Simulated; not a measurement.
**Geometry relaxation, with input and output: WCl4O**

WCl4O, SMILES O=[W](Cl)(Cl)(Cl)Cl, computed with PBE/def2-SVP, RKS, core potentials def2-SVP.

The geometry comes from this level: PBE0-D4/def2-TZVP. Figures and captions count atoms from 1; the log counts them from 0 in places.

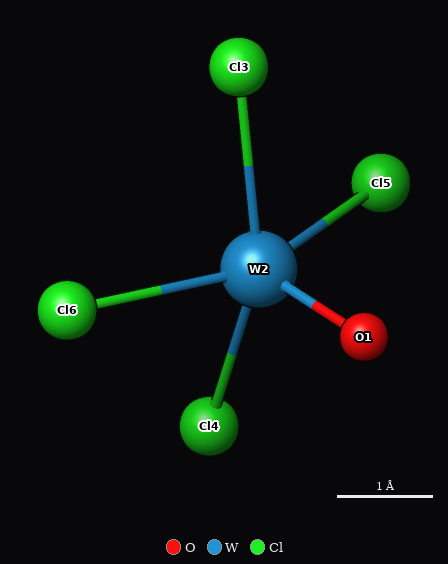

Fig. 1: The structure as given in the input (ball-and-stick view, seen at a tilt; atoms are numbered from 1 in the order of the input). Sticks mark near contacts. Bond lengths as drawn: Cl–W 2.29 Å and O–W 1.67 Å.

### Input
```yaml
crystal:
  periodic: [false, false, false]
  atoms:
    - {symbol: O, position_ang: [-0.010050, -1.747150, 0.186510]}
    - {symbol: W, position_ang: [-0.000510, -0.089070, 0.009510]}
    - {symbol: Cl, position_ang: [1.915280, 0.567920, 1.072290]}
    - {symbol: Cl, position_ang: [-1.910010, 0.350500, -1.170330]}
    - {symbol: Cl, position_ang: [1.129180, 0.249450, -1.950250]}
    - {symbol: Cl, position_ang: [-1.123900, 0.668360, 1.852270]}
basis:
  gaussian:
    orbitals: def2-SVP
output: {orbitals: {seedname: orbitals}}
relax:
  f_tol: 0.002
hamiltonian:
  xc: pbe
```

Run on 1 thread of Intel Xeon @ 2.90GHz (Ice Lake), 32 GiB of memory available, shared host.

Command:
```bash
dft run run.yaml --threads 1 --pin off --max-ram 3480MiB --events-out events.jsonl --progress --plain --runs-dir runs
```

### What the program printed
```
The last accepted step is kept in runs//last_step.txt (removed where the run ends without a failure and the disk answers)
Functional definition: PBE
  name "PBE"
  parameter kappa = 0.804
  parameter beta = 0.06672455060314922
  exchange = pbe_x(kappa = kappa, mu = beta*pi^2/3)
  correlation = pbe_c(beta = beta)
1230 factors; their error is unknown
mean field evaluation 1: about -53922.2212 eV, gradient 7.1e1 eV
mean field evaluation 2: about -53687.8136 eV, gradient 2.7e2 eV
mean field evaluation 4: about -53930.0754 eV, gradient 2.6e1 eV
mean field evaluation 8: about -53931.7840 eV, gradient 2.1e-1 eV
mean field evaluation 16: about -53931.7043 eV, gradient 2.3e-3 eV
mean field -53931.70426204 eV, -1981.9535754080 hartree, gradient 5.6e-5 eV, S^2 0.000000; 0 other end points of the search recorded, 0 dependent functions left out
the calculation of the forces begins
reference -53931.70432737 eV, -1981.9535778087 hartree; 45, 45 occupied and 73, 73 virtual orbitals, 1230 factors
relax step   1: F+E_penalty+E_count = -53931.70426204 eV  Δ(F+E_penalty+E_count) = +0.000e0 eV  max|allowed force component| = 1.736e0 eV/Å  Δτ_max = 0.0000 Å  (29 SCF iters, accepted)
these checks for a lower state are left out or cut short: starts, cluster_reference, orbital_swaps, neighbouring_geometries, increment
1230 factors; their error is unknown
mean field -53931.75853453 eV, -1981.9555698850 hartree, gradient 1.9e-5 eV, S^2 0.000000; 0 other end points of the search recorded, 0 dependent functions left out
the calculation of the forces begins
reference -53931.75859976 eV, -1981.9555722823 hartree; 45, 45 occupied and 73, 73 virtual orbitals, 1230 factors
relax step   2: F+E_penalty+E_count = -53931.75853453 eV  Δ(F+E_penalty+E_count) = -5.427e-2 eV  max|allowed force component| = 2.259e-1 eV/Å  Δτ_max = 0.0488 Å  (37 SCF iters, accepted)
these checks for a lower state are left out or cut short: starts, cluster_reference, orbital_swaps, neighbouring_geometries, increment
1230 factors; their error is unknown
mean field evaluation 32: about -53931.7665 eV, gradient 2.7e-4 eV
mean field -53931.76649880 eV, -1981.9558625666 hartree, gradient 2.5e-5 eV, S^2 0.000000; 0 other end points of the search recorded, 0 dependent functions left out
the calculation of the forces begins
reference -53931.76656413 eV, -1981.9558649674 hartree; 45, 45 occupied and 73, 73 virtual orbitals, 1230 factors
relax step   3: F+E_penalty+E_count = -53931.76649880 eV  Δ(F+E_penalty+E_count) = -7.964e-3 eV  max|allowed force component| = 8.153e-2 eV/Å  Δτ_max = 0.0159 Å  (31 SCF iters, accepted)
these checks for a lower state are left out or cut short: starts, cluster_reference, orbital_swaps, neighbouring_geometries, increment
1230 factors; their error is unknown
mean field -53931.76656062 eV, -1981.9558648384 hartree, gradient 1.7e-5 eV, S^2 0.000000; 0 other end points of the search recorded, 0 dependent functions left out
the calculation of the forces begins
reference -53931.76662596 eV, -1981.9558672398 hartree; 45, 45 occupied and 73, 73 virtual orbitals, 1230 factors
relax step   4: F+E_penalty+E_count = -53931.76656062 eV  Δ(F+E_penalty+E_count) = -6.182e-5 eV  max|allowed force component| = 5.576e-3 eV/Å  Δτ_max = 0.0011 Å  (31 SCF iters, accepted)
these checks for a lower state are left out or cut short: starts, cluster_reference, orbital_swaps, neighbouring_geometries, increment
1230 factors; their error is unknown
mean field -53931.76656140 eV, -1981.9558648671 hartree, gradient 3.7e-5 eV, S^2 0.000000; 0 other end points of the search recorded, 0 dependent functions left out
the calculation of the forces begins
reference -53931.76662674 eV, -1981.9558672685 hartree; 45, 45 occupied and 73, 73 virtual orbitals, 1230 factors
relax step   5: F+E_penalty+E_count = -53931.76656140 eV  Δ(F+E_penalty+E_count) = -7.822e-7 eV  max|allowed force component| = 1.511e-3 eV/Å  Δτ_max = 0.0005 Å  (20 SCF iters, accepted)
1230 factors; their error is unknown
mean field evaluation 64: about -53931.7666 eV, gradient 5.0e-4 eV
```

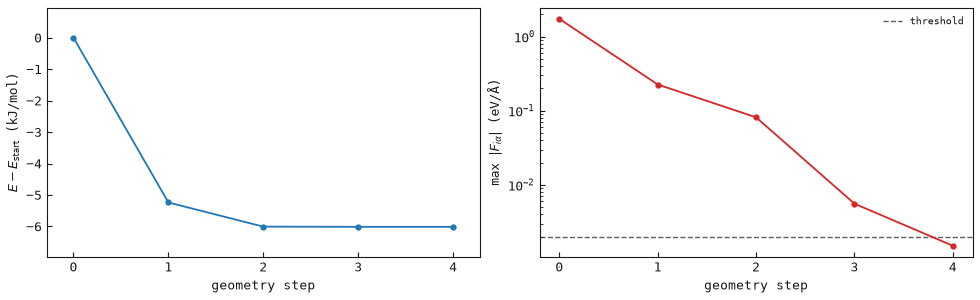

Fig. 2: Progress of the relaxation, step by step (the first geometry is step 0 here and step 1 in the log).

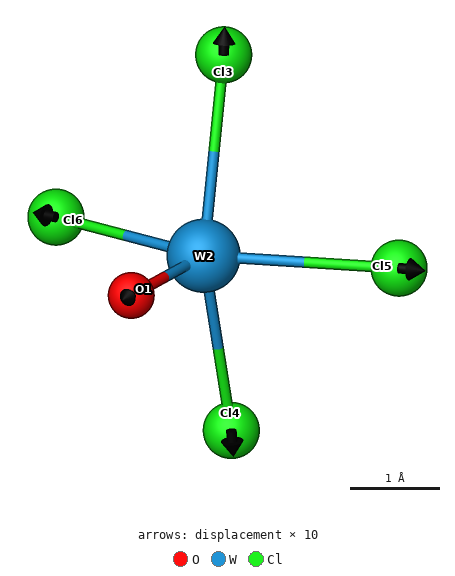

Fig. 3: The starting structure with the displacements as black arrows, magnified 10 times (ball-and-stick view, seen at a tilt). The two geometries are laid on each other by the best rigid fit. The largest moves after the best rigid fit, 0.033 Å, are those of Cl3, Cl4, Cl5 and Cl6. Largest moves by element: Cl 0.033 Å, O 0.021 Å, W 0.006 Å. Among the contacts that change: W2–Cl3 2.287 → 2.318 Å, O1–W2 1.668 → 1.694 Å. After 4 geometry steps the energy has fallen by 6.01 kJ/mol. The largest force component goes from 1.7 to 0.0015 eV/Å. (Atoms are counted from 1 in the order of the input.)

```
mean field -53931.76656140 eV, -1981.9558648671 hartree, gradient 3.7e-5 eV, S^2 0.000000; 1 other end points of the search recorded, 0 dependent functions left out
the calculation of the forces begins
reference -53931.76662674 eV, -1981.9558672685 hartree; 45, 45 occupied and 73, 73 virtual orbitals, 1230 factors
Total energy: -53931.76662674 eV, -1981.9558672685 hartree
Atom 0 at    -0.010168    -1.767643     0.188706 Å, force     0.000011     0.000277    -0.000007 eV/Å
Atom 1 at    -0.000478    -0.083145     0.008880 Å, force    -0.000005     0.001511    -0.000195 eV/Å
Atom 2 at     1.943236     0.573057     1.088283 Å, force    -0.000133    -0.000472    -0.000035 eV/Å
Atom 3 at    -1.937909     0.352464    -1.187090 Å, force     0.000093    -0.000442     0.000143 eV/Å
Atom 4 at     1.145614     0.250133    -1.978368 Å, force    -0.000043    -0.000417     0.000189 eV/Å
Atom 5 at    -1.140305     0.675143     1.879589 Å, force     0.000077    -0.000457    -0.000095 eV/Å
Dipole moment:     0.000795     0.137812    -0.014707 e Å
```

### Trajectory as extended XYZ (Å, eV, eV/Å), 5 frames, from step=1 to step=5
```
6
Properties=species:S:1:pos:R:3:forces:R:3 step=1 energy=-53931.70426
O    -0.0100   -1.7471    0.1865   -0.0100  -1.7355   0.1853
W    -0.0005   -0.0891    0.0095    0.0069   1.2356  -0.1320
Cl    1.9153    0.5679    1.0723    0.5480   0.1561   0.3075
Cl   -1.9100    0.3505   -1.1703   -0.5464   0.0939  -0.3341
Cl    1.1292    0.2495   -1.9503    0.3230   0.0651  -0.5572
Cl   -1.1239    0.6684    1.8523   -0.3215   0.1849   0.5305
6
Properties=species:S:1:pos:R:3:forces:R:3 step=2 energy=-53931.75854
O    -0.0101   -1.7625    0.1882   -0.0001  -0.0033   0.0003
W    -0.0005   -0.0794    0.0085    0.0011   0.1791  -0.0190
Cl    1.9574    0.5717    1.0968   -0.2228  -0.0566  -0.1257
Cl   -1.9521    0.3495   -1.1951    0.2222  -0.0314   0.1351
Cl    1.1540    0.2463   -1.9922   -0.1313  -0.0196   0.2259
Cl   -1.1487    0.6744    1.8939    0.1308  -0.0683  -0.2165
6
Properties=species:S:1:pos:R:3:forces:R:3 step=3 energy=-53931.76650
O    -0.0102   -1.7661    0.1885   -0.0004  -0.0762   0.0083
W    -0.0005   -0.0830    0.0089    0.0004   0.0815  -0.0089
Cl    1.9438    0.5727    1.0886   -0.0066  -0.0018  -0.0037
Cl   -1.9385    0.3520   -1.1874    0.0066  -0.0009   0.0040
Cl    1.1460    0.2496   -1.9789   -0.0039  -0.0005   0.0067
Cl   -1.1406    0.6747    1.8802    0.0039  -0.0021  -0.0064
6
Properties=species:S:1:pos:R:3:forces:R:3 step=4 energy=-53931.76656
O    -0.0102   -1.7672    0.1887    0.0000   0.0016  -0.0002
W    -0.0005   -0.0827    0.0088    0.0000  -0.0056   0.0007
Cl    1.9433    0.5728    1.0884    0.0003   0.0010   0.0000
Cl   -1.9380    0.3523   -1.1871   -0.0003   0.0010  -0.0003
Cl    1.1457    0.2499   -1.9785    0.0001   0.0010  -0.0004
Cl   -1.1404    0.6749    1.8797   -0.0002   0.0011   0.0002
6
Properties=species:S:1:pos:R:3:forces:R:3 step=5 energy=-53931.76656
O    -0.0102   -1.7676    0.1887    0.0000   0.0003   0.0000
W    -0.0005   -0.0831    0.0089    0.0000   0.0015  -0.0002
Cl    1.9432    0.5731    1.0883   -0.0001  -0.0005   0.0000
Cl   -1.9379    0.3525   -1.1871    0.0001  -0.0004   0.0001
Cl    1.1456    0.2501   -1.9784    0.0000  -0.0004   0.0002
Cl   -1.1403    0.6751    1.8796    0.0001  -0.0005  -0.0001
```

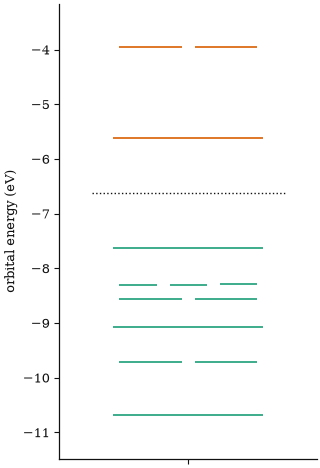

Fig. 4: Orbital energies near the frontier; the dotted line parts filled from empty levels, and levels within 0.02 eV of each other stand side by side. Highest filled −7.63 eV, lowest empty −5.62 eV, 2.01 eV apart.

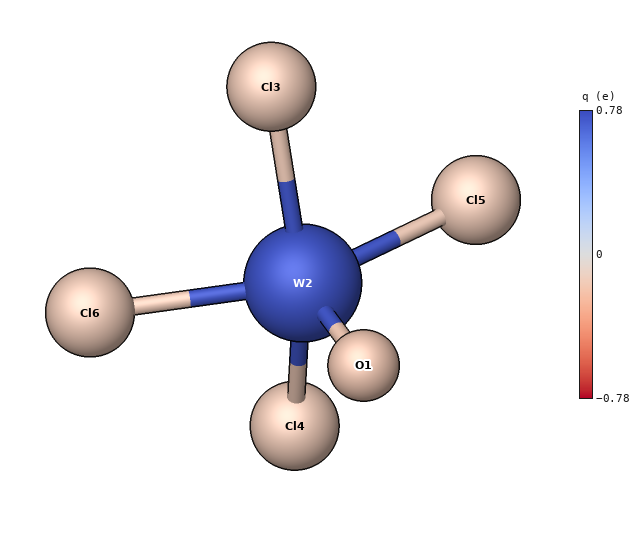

Fig. 5: Mulliken charges, as the colour of each atom (ball-and-stick view, seen at a tilt; atoms are numbered from 1 in the order of the input). By element: O −0.16, W +0.74 and Cl −0.15 e.

### Results in brief

```json
{"quantity": "outcome", "value": "converged"}
{"quantity": "total energy", "value": "−1981.955867 hartree"}
{"quantity": "basis functions", "value": "118"}
{"quantity": "largest force", "value": "0.002 eV/Å"}
{"quantity": "SCF solution under orbital rotations", "value": "stable"}
{"quantity": "HOMO", "value": "−7.63 eV"}
{"quantity": "LUMO", "value": "−5.62 eV"}
{"quantity": "dipole moment", "value": "0.67 D"}
{"quantity": "wall time", "value": "23 s"}
{"quantity": "peak memory", "value": "0.2 GiB"}
```
